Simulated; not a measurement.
ClH₃Si

The calculation's input:

```
crystal:
  periodic: [false, false, false]
  atoms:
    - { symbol: Si, position_ang: [0.0, 0.0, 0.0] }
    - { symbol: Cl, position_ang: [1.2713, 0.0, 1.9526] }
    - { symbol: H, position_ang: [1.6559, 0.0, 0.1178] }
    - { symbol: H, position_ang: [-0.6877, 1.1914, -0.4862] }
    - { symbol: H, position_ang: [-0.6877, -1.1914, -0.4862] }
basis:
  gaussian: { orbitals: def2-mTZVP }
hamiltonian:
  xc: pbe0
  dispersion: d4
relax:
  f_tol: 0.15
  max_steps: 25
  restrain:
    - { distance: [1, 2], at: 2.57, k: 30.0 }
    - { distance: [0, 1], at: 2.13, k: 30.0 }
    - { distance: [0, 2], at: 1.46, k: 30.0 }
output:
  orbitals: {}
```

Command:

```sh
dft run input.yaml --threads 1 --pin off --max-ram 2048MiB --backend cpu --events-out ev --progress --plain --runs-dir out
```

The fields are those of the run's last geometry, not of the input's.

Not at a stationary point (largest force 1.0 eV/Å).

Level of theory: RKS PBE0-D4/def2-mTZVP.

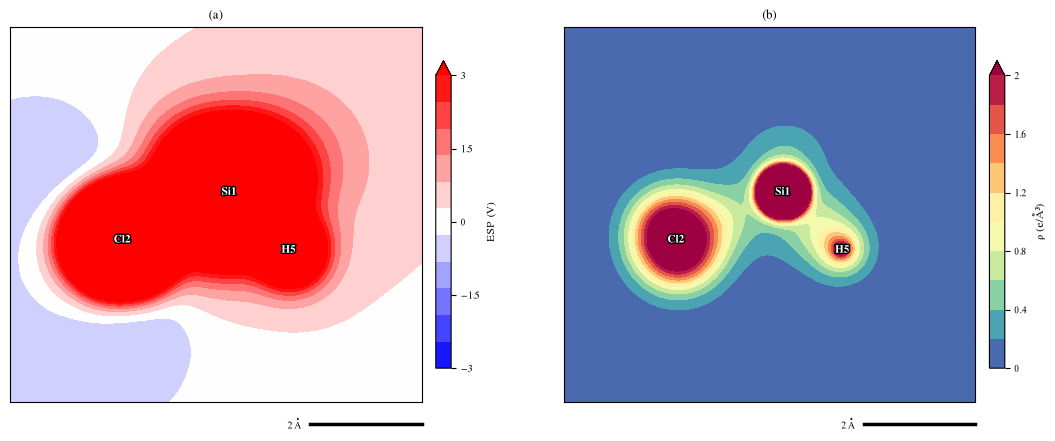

Figure 1. (a) electrostatic potential; (b) total electron density on the plane of atoms Cl2, Si1 and H5.

Describe what can be read from this map.

Answer. Atoms in the plane: Si, Cl and H.
Si–Cl (2.10 Å): ρ is about 0.82 e/Å³ halfway.
Si–H (1.48 Å): ρ is about 0.82 e/Å³ halfway.
In this plane, outside the dense part of the molecule, the potential is most negative (−0.7 V) near Cl2.

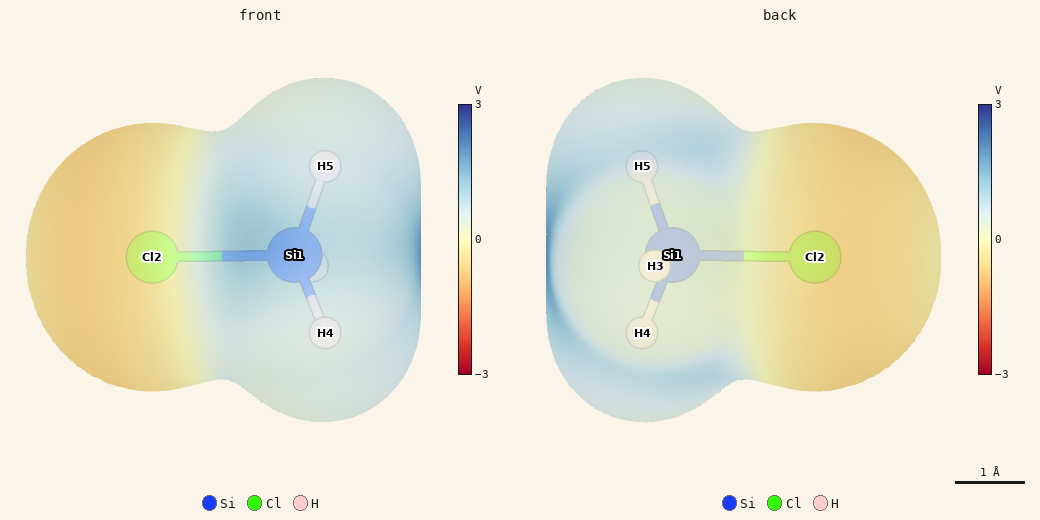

Figure 2. The electrostatic potential painted on the density surface at 0.002 e/bohr³, seen from the front and from behind; red is negative and blue positive.

Describe the electrostatic potential map.

Answer. The most negative region (about −0.7 V) lies over Cl2, the most positive (about +2.0 V) over Si1.

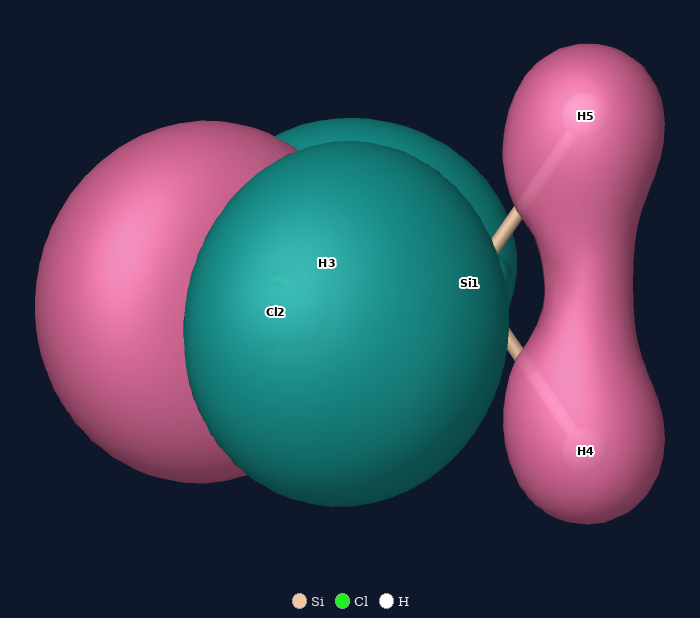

Figure 3. One frontier orbital at ±0.08 Å⁻³ᐟ² (teal and pink are the two phases), seen at a tilt.

Which orbital is it: HOMO or LUMO?

Answer. The HOMO, at −8.68 eV. It lies mainly on Cl2 (about 75 %), Si1 (about 10 %) and H3 (about 10 %); largely a lone pair of Cl2.

Run time: the PBE0-D4/def2-mTZVP relaxation behind this (5 atoms in its input) needed 4.4 s on one thread of Intel Xeon 6975P-C (Granite Rapids), with a peak memory of 0.12 GiB. The host was shared, so the time is rough. The program was a development build.
